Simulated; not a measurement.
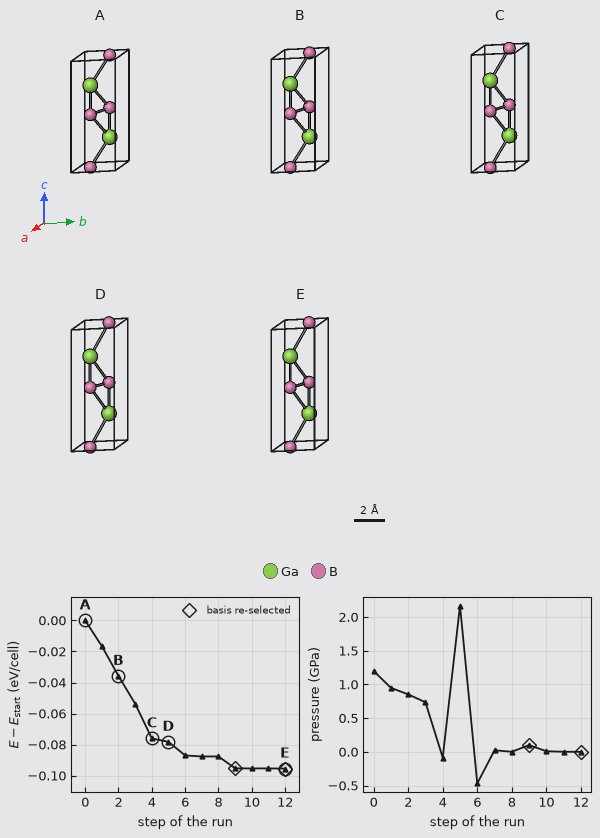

Frames of a relaxation of crystalline GaB2 (built on the 2H molybdenite_194 type), marked on the history of the run. The picture is a ball-and-stick view of the cell of the calculation, seen slightly off an axis.

Case: 2H molybdenite type (P6_3/mmc, No. 194).

These are results of an electronic-structure code, DFT PBE, scalar-relativistic, plane waves, PAW, not measurements.

Input file:
```yaml
crystal:
  lattice:
    - [3.0700603726, 0.0, 0.0]
    - [-1.5350301863, 2.6587502738, 0.0]
    - [0.0, 0.0, 7.7937367023]
  atoms:
    - { symbol: Ga, position: [0.3333333333, 0.6666666667, 0.25] }
    - { symbol: Ga, position: [0.6666666667, 0.3333333333, 0.75] }
    - { symbol: B, position: [0.3333333333, 0.6666666667, 0.5141806855] }
    - { symbol: B, position: [0.6666666667, 0.3333333333, 0.0141806855] }
    - { symbol: B, position: [0.3333333333, 0.6666666667, 0.9858193145] }
    - { symbol: B, position: [0.6666666667, 0.3333333333, 0.4858193145] }
basis:
  ecutwfc: 420
kpoints:
  mp_grid: { grid: [12, 12, 6] }
hamiltonian:
  xc: pbe
scf:
  occupations: { method: gaussian, width: 0.1 }
output:
  forces: true
  stress: true
  eigenvalues: true
relax:
  adjacent_minimum: "off"
  f_tol: 0.01
  max_steps: 80
  cell: { stress_tol: 0.05 }
```

Launched with:
```bash
dft run input.yaml --threads 1 --pin off --max-ram 2560MiB --backend cpu --events-out ev --progress --plain --runs-dir out
```

What happens along the run?

Answer. The largest moves relative to the cell, 0.071 Å, are those of B3, B4, B5 and B6. B4 goes along −c. Ga stays in place. The volume changes by +5.0 %, with a = b 3.070 → 3.007 Å (−2.1 %), c 7.794 → 8.528 Å (+9.4 %). Some distances before and after: Ga1–B4 2.553 → 2.711 Å, Ga1–B3 2.059 → 2.182 Å, B3–B6 1.786 → 1.739 Å. Among the angles between lasting bonds that change: Ga2–B6–B3 82.9° → 86.7°. The space group stays P6_3/mmc (No. 194). The energy falls by 95.5 meV per cell of the calculation in 10 accepted moves (12 points after the start). Largest force component: 0.055 eV/Å at the start, under 0.0001 eV/Å at the end. The pressure goes from 1.20 to 0.00 GPa. At 2 points the geometry stayed and the basis and grid were re-selected for the new cell (energy shift of 7.7 meV per cell of the calculation at most each time). Energy changes below include the shifts from bases selected anew. From step 0 to 2: volume +0.9 %, energy −35.8 meV per cell of the calculation. From step 2 to 4: B atoms move most (0.03 Å), volume +2.2 %, energy −40.2 meV per cell of the calculation. From step 4 to 5: B atoms move most (0.04 Å), volume +0.4 %, energy −2.2 meV per cell of the calculation. From step 5 to 12: volume +1.4 %, energy −17.2 meV per cell of the calculation.

```tsv
step	E − E(0), meV/atom	largest force component, eV/Å	pressure, GPa	volume, Å³/atom	note
0	0.00	0.0552	1.20	10.603	
1	-2.76	0.0386	0.95	10.656	
2	-5.96	0.0346	0.85	10.702	
3	-8.94	0.0307	0.74	10.747	
4	-12.67	0.0305	-0.08	10.936	
5	-13.04	0.1748	2.17	10.979	
6	-14.49	0.0249	-0.47	11.139	
7	-14.61	0.0018	0.02	11.096	
8	-14.60	0.0001	0.00	11.101	
9	-15.88	0.0018	0.10	11.101	same geometry, new basis
10	-15.89	0.0008	0.01	11.123	
11	-15.89	0.0000	0.00	11.128	
12	-15.91	0.0000	0.00	11.128	same geometry, new basis
```

Run time: the PBE cell relaxation behind this (6 atoms in its input) needed 1.7 min of wall time on one thread of Arm Neoverse V1, with a peak memory of 0.41 GiB. The host was shared with other jobs. The program was a development build.
